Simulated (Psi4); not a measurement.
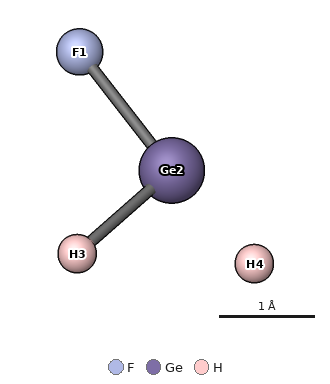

*The structure as given in the input (ball-and-stick view, seen at an oblique angle; atoms are numbered from 1 in the order of the input). Sticks mark near contacts.*

# GeH2F: energy and gradient calculation

System: GeH2F, multiplicity 2.
Method: B3LYP/6-31G*, UKS (Psi4 1.11).

A bond length was changed on purpose from its optimised value.

The input (job.inp):
```
memory 1600 MB

molecule geom {
  0 2
  F
  Ge 1 1.745333
  H 2 1.549233 1 105.43283
  H 2 2.0139 3 113.26637 1 -114.78603
  units angstrom
  symmetry c1
}

set {
  basis 6-31G*
  reference uks
  puream false
  e_convergence 1e-09
  d_convergence 1e-08
  scf_type pk
  dft_radial_points 99
  dft_spherical_points 590
  maxiter 200
}

energy_value, wavefunction = gradient("b3lyp", return_wfn=True)
oeprop(wavefunction, "MAYER_INDICES", "LOWDIN_CHARGES", "MULLIKEN_CHARGES", title="B3LYP")
```

Machine: 1 thread of Intel Xeon (Granite Rapids), 192 GiB of memory available, shared host.

Launch command:
```bash
psi4 job.inp job.out -n 1
```

Log:
```
Psi4 1.11 release

gradient() will perform analytic gradient computation.

   => Loading Basis Set <=

    Name: 6-31G*
    Role: ORBITAL
    Keyword: BASIS

         ---------------------------------------------------------
                                   SCF
                              UKS Reference
                        1 Threads,   1525 MiB Core
         ---------------------------------------------------------

  ==> Geometry <==

    Molecular point group: c1
    Full point group: C1

    Geometry (in Angstrom), charge = 0, multiplicity = 2:

       Center              X                  Y                   Z               Mass
    ------------   -----------------  -----------------  -----------------  -----------------
         F           -0.017831482389     0.005521881049    -1.406124017647    18.998403162730
         GE          -0.017831482389     0.005521881049     0.339208982353    73.921177761000
         H           -0.017831482389    -1.487850555664     0.751473040398     1.007825032230
         H            1.661860771049     0.978743462087     0.875181834224     1.007825032230

  Running in c1 symmetry.

  Rotational constants: A =      2.82736  B =      0.34571  C =      0.32344 [cm^-1]
  Rotational constants: A =  84762.24058  B =  10364.12707  C =   9696.36972 [MHz]
  Nuclear repulsion =  110.241189750171969

  Charge       = 0
  Multiplicity = 2
  Electrons    = 43
  Nalpha       = 22
  Nbeta        = 21

  ==> Algorithm <==

  SCF Algorithm Type is PK.
  DIIS enabled.
  MOM disabled.
  Fractional occupation disabled.
  Guess Type is SAD.
  Energy threshold   = 1.00e-09
  Density threshold  = 1.00e-08
  Integral threshold = 1.00e-12

  ==> Primary Basis <==

  Basis Set: 6-31G*
    Blend: 6-31G*
    Number of shells: 22
    Number of basis functions: 54
    Number of Cartesian functions: 54
    Spherical Harmonics?: false
    Max angular momentum: 2

  ==> DFT Potential <==

   => LibXC <=

    Version 7.1.2

   => Composite Functional: B3LYP <=

    B3LYP Hyb-GGA Exchange-Correlation Functional

    Deriv               =              1
    GGA                 =           TRUE
    Meta                =          FALSE

    Exchange Hybrid     =           TRUE
    MP2 Hybrid          =          FALSE

   => Exchange Functionals <=

    0.0800   Slater exchange
    0.7200         Becke 88

   => Exact (HF) Exchange <=

    0.2000               HF

   => Correlation Functionals <=

    0.1900   Vosko, Wilk & Nusair (VWN5_RPA)
    0.8100   Lee, Yang & Parr

   => LibXC Density Thresholds  <==

    XC_HYB_GGA_XC_B3LYP:  1.00E-15

   => Molecular Quadrature <=

    Radial Scheme          =       TREUTLER
    Pruning Scheme         =           NONE
    Nuclear Scheme         =       TREUTLER

    Blocking Scheme        =         OCTREE
    BS radius alpha        =              1
    Pruning alpha          =              1
    Radial Points          =             99
    Spherical Points       =            590
    Total Points           =         224750
    Total Blocks           =           1675
    Max Points             =            256
    Max Functions          =             54
    Weights Tolerance      =       1.00E-15

  ==> Integral Setup <==

  Using in-core PK algorithm.
   Calculation information:
      Number of atoms:                   4
      Number of AO shells:              22
      Number of primitives:             66
      Number of atomic orbitals:        54
      Number of basis functions:        54

      Integral cutoff                 1.00e-12
      Number of threads:                 1

  Performing in-core PK
  Using 2206710 doubles for integral storage.
  We computed 31164 shell quartets total.
  Whereas there are 32131 unique shell quartets.

  ==> DiskJK: Disk-Based J/K Matrices <==

    J tasked:                  Yes
    K tasked:                  Yes
    wK tasked:                  No
    Memory [MiB]:              869
    Schwarz Cutoff:          1E-12

  Cached 100.0% of DFT collocation blocks in 0.269 [GiB].

  Minimum eigenvalue in the overlap matrix is 6.0985694485E-04.
  Reciprocal condition number of the overlap matrix is 1.1141022547E-04.
    Using symmetric orthogonalization.

  ==> Pre-Iterations <==

  SCF Guess: Superposition of Atomic Densities via on-the-fly atomic UHF (no occupation information).

   -------------------------
    Irrep   Nso     Nmo
   -------------------------
     A         54      54
   -------------------------
    Total      54      54
   -------------------------

  ==> Iterations <==

                        Total Energy        Delta E     RMS |[F,P]|

   @UKS iter SAD: -2174.12463136144970   -2.17412e+03   0.00000e+00
   @UKS iter   1: -2176.19673737647963   -2.07211e+00   5.37188e-02 ADIIS/DIIS
   @UKS iter   2: -2173.18420830962395    3.01253e+00   1.01933e-01 ADIIS
   @UKS iter   3: -2177.63695513906214   -4.45275e+00   1.51454e-02 ADIIS/DIIS
   @UKS iter   4: -2177.74690199616953   -1.09947e-01   2.76349e-03 ADIIS/DIIS
   @UKS iter   5: -2177.75642146109021   -9.51946e-03   1.03683e-03 ADIIS/DIIS
   @UKS iter   6: -2177.75742121223720   -9.99751e-04   2.80445e-04 ADIIS/DIIS
   @UKS iter   7: -2177.75760659752677   -1.85385e-04   4.71977e-05 DIIS
   @UKS iter   8: -2177.75762192388083   -1.53264e-05   1.93072e-05 DIIS
   @UKS iter   9: -2177.75762575320186   -3.82932e-06   8.11249e-06 DIIS
   @UKS iter  10: -2177.75762660156397   -8.48362e-07   2.76234e-06 DIIS
   @UKS iter  11: -2177.75762668266998   -8.11060e-08   9.13964e-07 DIIS
   @UKS iter  12: -2177.75762668772859   -5.05861e-09   2.41218e-07 DIIS
   @UKS iter  13: -2177.75762668806738   -3.38787e-10   5.82665e-08 DIIS
   @UKS iter  14: -2177.75762668808329   -1.59162e-11   1.23450e-08 DIIS
   @UKS iter  15: -2177.75762668808375   -4.54747e-13   2.38355e-09 DIIS
  Energy and wave function converged.

  ==> Post-Iterations <==

   Electrons on quadrature grid:
      Nalpha   =   22.0000001746 ; deviation = 1.746e-07
      Nbeta    =   21.0000001838 ; deviation = 1.838e-07
      Ntotal   =   43.0000003585 ; deviation = 3.585e-07

   @Spin Contamination Metric:   8.153285252E-03
   @S^2 Expected:                7.500000000E-01
   @S^2 Observed:                7.581532853E-01
   @S   Expected:                5.000000000E-01
   @S   Observed:                5.000000000E-01

    Orbital Energies [Eh]
    ---------------------

    Alpha Occupied:

       1A   -398.797472     2A    -49.851881     3A    -44.377679
       4A    -44.376263     5A    -44.375724     6A    -24.676625
       7A     -6.277083     8A     -4.449646     9A     -4.447278
      10A     -4.444489    11A     -1.263447    12A     -1.250907
      13A     -1.249271    14A     -1.248001    15A     -1.246916
      16A     -1.135293    17A     -0.556576    18A     -0.428736
      19A     -0.408249    20A     -0.402714    21A     -0.328784
      22A     -0.239770

    Alpha Virtual:

      23A     -0.029186    24A     -0.013193    25A      0.068557
      26A      0.105671    27A      0.165576    28A      0.169312
      29A      0.235148    30A      0.445376    31A      0.457018
      32A      0.484724    33A      0.561561    34A      0.655551
      35A      0.857772    36A      0.975360    37A      1.109739
      38A      1.242805    39A      1.286217    40A      1.299945
      41A      1.643890    42A      1.858173    43A      1.862624
      44A      1.953932    45A      1.956544    46A      2.340133
      47A      3.262314    48A      3.273092    49A      3.288579
      50A      3.357927    51A      3.459573    52A      3.899163
      53A      4.064850    54A     86.643582

    Beta Occupied:

       1A   -398.796453     2A    -49.851276     3A    -44.376522
       4A    -44.375766     5A    -44.375101     6A    -24.673992
       7A     -6.275231     8A     -4.446850     9A     -4.446018
      10A     -4.443302    11A     -1.261309    12A     -1.248216
      13A     -1.247238    14A     -1.245468    15A     -1.245026
      16A     -1.129530    17A     -0.541084    18A     -0.417285
      19A     -0.400733    20A     -0.393060    21A     -0.303511

    Beta Virtual:

      22A     -0.141111    23A     -0.008762    24A     -0.003776
      25A      0.084129    26A      0.110509    27A      0.172278
      28A      0.181849    29A      0.241604    30A      0.464838
      31A      0.469730    32A      0.512209    33A      0.574839
      34A      0.666983    35A      0.893487    36A      0.994222
      37A      1.122416    38A      1.246320    39A      1.294184
      40A      1.301357    41A      1.646936    42A      1.860611
      43A      1.865190    44A      1.957820    45A      1.959214
      46A      2.346314    47A      3.268841    48A      3.278848
      49A      3.297766    50A      3.363542    51A      3.464267
      52A      3.908488    53A      4.067749    54A     86.645653

    Final Occupation by Irrep:
              A
    DOCC [    21 ]
    SOCC [     1 ]
    NA   [    22 ]
    NB   [    21 ]

  @UKS Final Energy: -2177.75762668808375

   => Energetics <=

    Nuclear Repulsion Energy =            110.2411897501719693
    One-Electron Energy =               -3253.5515346887477790
    Two-Electron Energy =                1038.1342965134867882
    DFT Exchange-Correlation Energy =     -72.5815782629949382
    Empirical Dispersion Energy =           0.0000000000000000
    VV10 Nonlocal Energy =                  0.0000000000000000
    Total Energy =                      -2177.7576266880837466

  UHF NO Occupations:
  HONO-2 :   20  A 1.9996863
  HONO-1 :   21  A 1.9963538
  HONO-0 :   22  A 1.0000000
  LUNO+0 :   23  A 0.0036462
  LUNO+1 :   24  A 0.0003137
  LUNO+2 :   25  A 0.0000832
  LUNO+3 :   26  A 0.0000218

Computation Completed

Properties will be evaluated at   0.000000,   0.000000,   0.000000 [a0]

Properties computed using the SCF density matrix

 Multipole Moments:

 ------------------------------------------------------------------------------------
     Multipole            Electronic (a.u.)      Nuclear  (a.u.)        Total (a.u.)
 ------------------------------------------------------------------------------------

 L = 1.  Multiply by 2.5417464519 to convert [e a0] to [Debye]
 Dipole X            :         -1.9464750            1.7252038           -0.2212713
 Dipole Y            :          0.3268016           -0.5342444           -0.2074428
 Dipole Z            :          0.9710975           -0.3283850            0.6427125
 Magnitude           :                                                    0.7106848

 ------------------------------------------------------------------------------------

	total time  =          8 seconds =       0.13 minutes

         ------------------------------------------------------------
                                   SCF GRAD
         ------------------------------------------------------------

  ==> Geometry <==

    Molecular point group: c1
    Full point group: C1

    Geometry (in Angstrom), charge = 0, multiplicity = 2:

       Center              X                  Y                   Z               Mass
    ------------   -----------------  -----------------  -----------------  -----------------
         F           -0.017831482389     0.005521881049    -1.406124017647    18.998403162730
         GE          -0.017831482389     0.005521881049     0.339208982353    73.921177761000
         H           -0.017831482389    -1.487850555664     0.751473040398     1.007825032230
         H            1.661860771049     0.978743462087     0.875181834224     1.007825032230

  Nuclear repulsion =  110.241189750171969

  ==> Basis Set <==

  Basis Set: 6-31G*
    Blend: 6-31G*
    Number of shells: 22
    Number of basis functions: 54
    Number of Cartesian functions: 54
    Spherical Harmonics?: false
    Max angular momentum: 2

  ==> DirectJKGrad: Integral-Direct SCF Gradients <==

    Gradient:                    1
    J tasked:                  Yes
    K tasked:                  Yes
    wK tasked:                  No
    Integrals threads:           1
    Schwarz Cutoff:          1E-12

  ==> DFT Potential <==

   => LibXC <=

    Version 7.1.2

   => Composite Functional: B3LYP <=

    B3LYP Hyb-GGA Exchange-Correlation Functional

    Deriv               =              1
    GGA                 =           TRUE
    Meta                =          FALSE

    Exchange Hybrid     =           TRUE
    MP2 Hybrid          =          FALSE

   => Exchange Functionals <=

    0.0800   Slater exchange
    0.7200         Becke 88

   => Exact (HF) Exchange <=

    0.2000               HF

   => Correlation Functionals <=

    0.1900   Vosko, Wilk & Nusair (VWN5_RPA)
    0.8100   Lee, Yang & Parr

   => LibXC Density Thresholds  <==

    XC_HYB_GGA_XC_B3LYP:  1.00E-15

   => Molecular Quadrature <=

    Radial Scheme          =       TREUTLER
    Pruning Scheme         =           NONE
    Nuclear Scheme         =       TREUTLER

    Blocking Scheme        =         OCTREE
    BS radius alpha        =              1
    Pruning alpha          =              1
    Radial Points          =             99
    Spherical Points       =            590
    Total Points           =         224750
    Total Blocks           =           1675
    Max Points             =            256
    Max Functions          =             54
    Weights Tolerance      =       1.00E-15

  -Total Gradient:
     Atom            X                  Y                   Z
    ------   -----------------  -----------------  -----------------
       1       -0.000295433730     0.001795256757     0.003232742088
       2       -0.036397508819    -0.036115743836    -0.013951341334
       3       -0.002118520506     0.009944926528    -0.001457105800
       4        0.038809328043     0.024370051864     0.012168315182

	total time  =          1 seconds =       0.02 minutes

Properties will be evaluated at   0.000000,   0.000000,   0.000000 [a0]

Properties computed using the B3LYP density matrix

  Mulliken Charges: (a.u.)
   Center  Symbol    Alpha    Beta     Spin     Total
       1     F     4.72236  4.66028  0.06208 -0.38265
       2    GE    16.07640 15.50083  0.57557  0.42277
       3     H     0.53955  0.43740  0.10215  0.02305
       4     H     0.66169  0.40148  0.26020 -0.06317

   Total alpha = 22.00000, Total beta = 21.00000, Total charge =  0.00000

  Lowdin Charges: (a.u.)
   Center  Symbol    Alpha    Beta     Spin     Total
       1     F     4.69725  4.62660  0.07065 -0.32385
       2    GE    16.17417 15.55694  0.61723  0.26888
       3     H     0.51623  0.43098  0.08525  0.05280
       4     H     0.61235  0.38548  0.22687  0.00217

  Total alpha = 22.00000, Total beta = 21.00000, Total charge =  0.00000

  Mayer Bond Indices:

  Total Bond Index:
  Irrep: 1 Size: 4 x 4

                 1                   2                   3                   4

    1     0.00000000000000     0.98104962932350     0.02153022212623     0.03949513855480
    2     0.98104962932350     0.00000000000000     0.88333264923737     0.82399926044793
    3     0.02153022212623     0.88333264923737     0.00000000000000     0.04944937380115
    4     0.03949513855480     0.82399926044793     0.04944937380115     0.00000000000000

  Alpha Contribution:
  Irrep: 1 Size: 4 x 4

                 1                   2                   3                   4

    1     0.00000000000000     0.43880543874627     0.01085956170508     0.01781621818864
    2     0.43880543874627     0.00000000000000     0.45963796372530     0.41428594163004
    3     0.01085956170508     0.45963796372530     0.00000000000000     0.00321247159830
    4     0.01781621818864     0.41428594163004     0.00321247159830     0.00000000000000

  Beta Contribution:
  Irrep: 1 Size: 4 x 4

                 1                   2                   3                   4

    1     0.00000000000000     0.54224419057723     0.01067066042115     0.02167892036616
    2     0.54224419057723     0.00000000000000     0.42369468551207     0.40971331881789
    3     0.01067066042115     0.42369468551207     0.00000000000000     0.04623690220285
    4     0.02167892036616     0.40971331881789     0.04623690220285     0.00000000000000

  Atomic Valences:

 #  #
 Irrep: 1
      1:    1.042074990004534
      2:    2.688381539008804
      3:    0.954312245164755
      4:    0.912943772803878

    Psi4 run time: 0:00:09.37
```

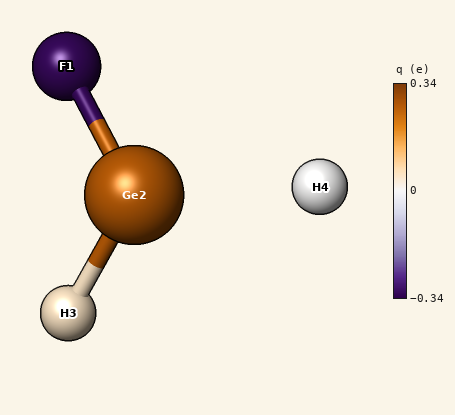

*Löwdin charges, as the colour of each atom (ball-and-stick view, seen on its broad side; atoms are numbered from 1 in the order of the input).*

By element: F −0.32, Ge +0.27 and H 0.00 to +0.05 e.

Summary:

```csv
quantity,value
outcome,converged
total energy,−2177.757627 hartree
basis functions,54
largest force,2.733 eV/Å
⟨S²⟩,0.758
dipole moment,1.81 D
wall time,11 s
peak memory,0.52 GiB
```
